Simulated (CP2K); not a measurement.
**C7H5N (SMILES [C-]#[N+]c1ccccc1): PM6**

What is the energy difference between two shapes of C7H5N at PM6? 

Program for the calculation: CP2K 2026.2.

4 further runs of the same task are left out: 2 that didn't finish, 2 set aside as unsound or not needed.

### 1 The system as given

The species is C7H5N (13 atoms), meant as a singlet with charge 0. As SMILES, `[C-]#[N+]c1ccccc1`. Geometry: relaxed at GFN2-xTB.

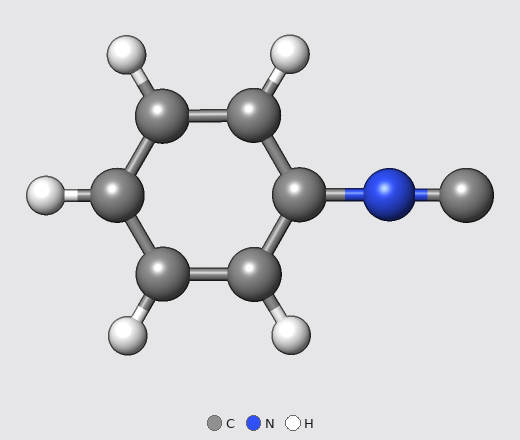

The structure, seen from a chosen angle (carbon grey, nitrogen blue, hydrogen white).

### 2 Energy and gradient at PM6

job.inp

```
&GLOBAL
 PROJECT job
 RUN_TYPE ENERGY_FORCE
 PRINT_LEVEL MEDIUM
&END GLOBAL
&FORCE_EVAL
 METHOD QS
 &DFT
  &QS
   METHOD PM6
   EPS_DEFAULT 1.0E-10
   &SE
    &COULOMB
     CUTOFF [angstrom] 50
     RC_RANGE [angstrom] 0
    &END COULOMB
    &EXCHANGE
     CUTOFF [angstrom] 50
     RC_RANGE [angstrom] 0
    &END EXCHANGE
   &END SE
  &END QS
  &POISSON
   PERIODIC NONE
   POISSON_SOLVER ANALYTIC
  &END POISSON
  &SCF
   SCF_GUESS ATOMIC
   EPS_SCF 1.0E-07
   MAX_SCF 80
   ADDED_MOS 4
   &DIAGONALIZATION
    ALGORITHM STANDARD
   &END DIAGONALIZATION
   &MIXING
    METHOD DIRECT_P_MIXING
    ALPHA 0.4
   &END MIXING
  &END SCF
  &PRINT
   &MOMENTS
    PERIODIC F
    REFERENCE COM
    MAX_MOMENT 1
   &END MOMENTS
   &MO ON
    ENERGIES T
    OCCUPATION_NUMBERS T
    NDIGITS 6
    &EACH
     QS_SCF 0
    &END EACH
    ADD_LAST NUMERIC
   &END MO
   &HIRSHFELD OFF
   &END HIRSHFELD
  &END PRINT
 &END DFT
 &SUBSYS
  &CELL
   ABC 15.2 16.7 17.1
   PERIODIC NONE
  &END CELL
  &COORD
   C      1.832070    -1.049000     2.896690
   N      1.232220    -0.716550     1.951920
   C      0.537470    -0.315110     0.852740
   C      0.153380     1.018240     0.731190
   C     -0.549530     1.420610    -0.388120
   C     -0.868320     0.505440    -1.378700
   C     -0.485100    -0.820440    -1.251850
   C      0.218200    -1.239400    -0.138810
   H      0.409800     1.717910     1.512460
   H     -0.849690     2.452980    -0.487070
   H     -1.417720     0.825490    -2.251130
   H     -0.736280    -1.531470    -2.024200
   H      0.523490    -2.268690    -0.025120
  &END COORD
  &TOPOLOGY
   &CENTER_COORDINATES
   &END CENTER_COORDINATES
  &END TOPOLOGY
 &END SUBSYS
 &PRINT
  &FORCES ON
  &END FORCES
 &END PRINT
&END FORCE_EVAL
```

Started as:

```sh
OMP_NUM_THREADS=1 cp2k.psmp -i job.inp > job.out 2>&1
```

Log:

```text
CP2K| version string:                                       CP2K version 2026.2
[...]
 GLOBAL| Method name                                                        CP2K
[...]
 GLOBAL| Run type                                                   ENERGY_FORCE
[...]
                             - Atoms:                                         13
[...]
                             - Spherical basis functions:                     37
[...]
 Number of electrons:                                                         38
[...]
     1 P_Mix/Diag. 0.40E+00    0.0     0.81494080       -29.1701232660 -2.92E+01
[...]
    23 DIIS/Diag.  0.21E-07    0.0     0.00000003       -40.5097871874 -4.26E-14
  *** SCF run converged in    23 steps ***
  Core-core repulsion energy [eV]:                           3632.35004682159706
  Core Hamiltonian energy [eV]:                             -1756.64318384044941
  Two-electron integral energy [eV]:                        -5956.06846416908957
  Electronic energy [eV]:                                   -4734.67741592499351
  Total energy [eV]:                                        -1102.32736910339690
  Atomic reference energy [eV]:                              1105.66765809554340
  Heat of formation [kcal/mol]:                                77.02890017874576
[...]
 SE_DIPOLE| Moment [Debye]          1.39478199      -0.80207482       2.20340377
 SE_DIPOLE| Derivative [a.u.]       0.00000000       0.00000000       0.00000000
 ENERGY| Total FORCE_EVAL ( QS ) energy [hartree]            -40.509787187387104
 FORCES| Atomic forces [hartree/bohr]
 FORCES|   Atom     x               y               z               |f|
 FORCES|      1  1.02573912E-02 -6.05885385E-03  1.62560977E-02   2.01540194E-02
 FORCES|      2  1.59104862E-02 -8.97016319E-03  2.50707657E-02   3.10185540E-02
 FORCES|      3 -1.31643899E-02  7.46309892E-03 -2.07226057E-02   2.56598012E-02
 FORCES|      4  2.36135310E-03  1.15834225E-02  9.45203820E-03   1.51358083E-02
 FORCES|      5 -3.50265756E-03  1.16395158E-02 -1.36542703E-03   1.22315710E-02
 FORCES|      6 -6.88718954E-03  3.88460233E-03 -1.08113816E-02   1.33943827E-02
 FORCES|      7 -3.06805887E-03 -7.65040854E-03 -8.94103402E-03   1.21607494E-02
 FORCES|      8  3.07566090E-03 -1.47825799E-02 -8.10371078E-04   1.51208816E-02
 FORCES|      9  7.34997818E-04  5.67915151E-03  3.81043467E-03   6.87840069E-03
 FORCES|     10 -2.01664332E-03  6.52790157E-03 -8.82122122E-04   6.88901216E-03
 FORCES|     11 -3.18863730E-03  1.90911046E-03 -5.10152254E-03   6.31170681E-03
 FORCES|     12 -1.65703917E-03 -4.53724692E-03 -5.09892635E-03   7.02363427E-03
 FORCES|     13  1.14472647E-03 -6.68755065E-03 -8.55945769E-04   6.83859456E-03
[...]
```

It took 0.22 s on 1 thread of Arm Neoverse V2, shared host.

### 3 The distorted shape, same level

calc.inp

```
&GLOBAL
   PROJECT calc
   RUN_TYPE ENERGY_FORCE
   PRINT_LEVEL MEDIUM
&END
&FORCE_EVAL
   METHOD Quickstep
   &DFT
      CHARGE 0
      MULTIPLICITY 1
      &QS
         METHOD PM6
         EPS_DEFAULT 1.0E-10
         &SE
            &COULOMB
               CUTOFF [angstrom] 50
               RC_RANGE [angstrom] 0
            &END
            &EXCHANGE
               CUTOFF [angstrom] 50
               RC_RANGE [angstrom] 0
            &END
         &END
      &END
      # no periodic images
      &POISSON
         PERIODIC NONE
         POISSON_SOLVER ANALYTIC
      &END
      &SCF
         SCF_GUESS ATOMIC
         EPS_SCF 1.0E-07
         MAX_SCF 80
         ADDED_MOS 4
         &DIAGONALIZATION
            ALGORITHM STANDARD
         &END
         &MIXING
            METHOD DIRECT_P_MIXING
            ALPHA 0.4
         &END
      &END
      &PRINT
         &MOMENTS
            PERIODIC F
            REFERENCE COM
            MAX_MOMENT 1
         &END
         &MO ON
            ENERGIES T
            OCCUPATION_NUMBERS T
            NDIGITS 6
            &EACH
               QS_SCF 0
            &END
            ADD_LAST NUMERIC
         &END
         &HIRSHFELD OFF
         &END
      &END
   &END
   # atoms, cell and kinds
   &SUBSYS
      &CELL
         ABC [angstrom] 15.3 16.8 17.1
         PERIODIC NONE
      &END
      &COORD
         C      1.828579    -1.055151     2.895723
         N      1.230377    -0.715880     1.948793
         C      0.535025    -0.331670     0.850103
         C      0.172475     1.023807     0.727827
         C     -0.560475     1.419216    -0.371862
         C     -0.828413     0.494081    -1.384882
         C     -0.495698    -0.788747    -1.259356
         C      0.236794    -1.238075    -0.122995
         H      0.407613     1.722978     1.497395
         H     -0.827012     2.495043    -0.479763
         H     -1.443502     0.793090    -2.230303
         H     -0.743408    -1.511363    -2.059995
         H      0.537368    -2.276731    -0.035301
      &END
      &TOPOLOGY
         &CENTER_COORDINATES
         &END
      &END
   &END
   # extra output
   &PRINT
      &FORCES ON
      &END
   &END
&END
```

Started as:

```sh
OMP_NUM_THREADS=1 cp2k.psmp -i calc.inp > calc.out 2>&1
```

Log:

```text
CP2K| version string:                                       CP2K version 2026.2
[...]
 GLOBAL| Method name                                                        CP2K
[...]
 GLOBAL| Run type                                                   ENERGY_FORCE
[...]
                             - Atoms:                                         13
[...]
                             - Spherical basis functions:                     37
[...]
 Number of electrons:                                                         38
[...]
     1 P_Mix/Diag. 0.40E+00    0.0     0.81115036       -29.1800651702 -2.92E+01
[...]
    26 DIIS/Diag.  0.50E-07    0.0     0.00000004       -40.5030285146 -1.14E-13
  *** SCF run converged in    26 steps ***
  Core-core repulsion energy [eV]:                           3634.36040438967120
  Core Hamiltonian energy [eV]:                             -1756.54233643775865
  Two-electron integral energy [eV]:                        -5959.92304843308375
  Electronic energy [eV]:                                   -4736.50386065430030
  Total energy [eV]:                                        -1102.14345626462932
  Atomic reference energy [eV]:                              1105.66765809554340
  Heat of formation [kcal/mol]:                                81.27003133006754
[...]
 SE_DIPOLE| Moment [Debye]          1.49011673      -0.82574736       2.23148424
 SE_DIPOLE| Derivative [a.u.]       0.00000000       0.00000000       0.00000000
 ENERGY| Total FORCE_EVAL ( QS ) energy [hartree]            -40.503028514629591
 FORCES| Atomic forces [hartree/bohr]
 FORCES|   Atom     x               y               z               |f|
 FORCES|      1  7.55466586E-03 -4.00982320E-03  1.19573278E-02   1.47013383E-02
 FORCES|      2  2.25231431E-02 -1.31740421E-02  3.68976481E-02   4.51916342E-02
 FORCES|      3 -8.25971042E-03  2.22045785E-02 -1.37116671E-02   2.73729052E-02
 FORCES|      4 -1.22019355E-02  1.06828966E-02 -1.86009522E-03   1.63239537E-02
 FORCES|      5  1.05258973E-02  2.68132884E-02  2.39755360E-03   2.89049341E-02
 FORCES|      6 -3.52761171E-02  4.82301598E-02 -1.40802080E-02   6.13905939E-02
 FORCES|      7  2.49765034E-02 -6.96551354E-02  3.32170969E-03   7.40722442E-02
 FORCES|      8 -1.49533572E-02 -2.15860275E-02 -3.29231190E-02   4.21128394E-02
 FORCES|      9  4.43283124E-03  7.76917537E-03  9.43814569E-03   1.30034101E-02
 FORCES|     10 -1.19123279E-03 -1.18662333E-02 -2.47810650E-04   1.19284508E-02
 FORCES|     11  5.56002445E-04  6.15289597E-03 -5.72201942E-03   8.42073475E-03
 FORCES|     12  1.99117987E-03  1.37388327E-03  6.36292811E-03   6.80729070E-03
 FORCES|     13 -6.77870130E-04 -2.93561655E-03 -1.83039356E-03   3.52529333E-03
[...]
```

It took 0.22 s on 1 thread of Arm Neoverse V2, shared host.

### 4 Summary of results

Level: PM6.

```
                                                  quantity          value
                                 first shape: total energy   -40.50979 Eh
                                first shape: dipole moment         2.73 D
                                  first shape: HOMO energy       -9.69 eV
                                  first shape: LUMO energy       -0.32 eV
                                first shape: HOMO–LUMO gap        9.37 eV
    first shape: heat of formation at this unrelaxed shape  77.0 kcal/mol
                     first shape: largest force on an atom     1.595 eV/Å
                             distorted shape: total energy   -40.50303 Eh
                            distorted shape: dipole moment         2.81 D
                              distorted shape: HOMO energy       -9.80 eV
                              distorted shape: LUMO energy       -0.22 eV
                            distorted shape: HOMO–LUMO gap        9.58 eV
distorted shape: heat of formation at this unrelaxed shape  81.3 kcal/mol
                 distorted shape: largest force on an atom     3.809 eV/Å
                    energy change with the atoms displaced       0.184 eV
```

**Reading.** With the atoms displaced the energy rises by 0.18 eV (17.7 kJ/mol). The first shape isn't relaxed at this level, so the change isn't measured from a minimum. The largest force (first shape) is 1.60 eV/Å: the shape isn't a stationary point for this species at this level.
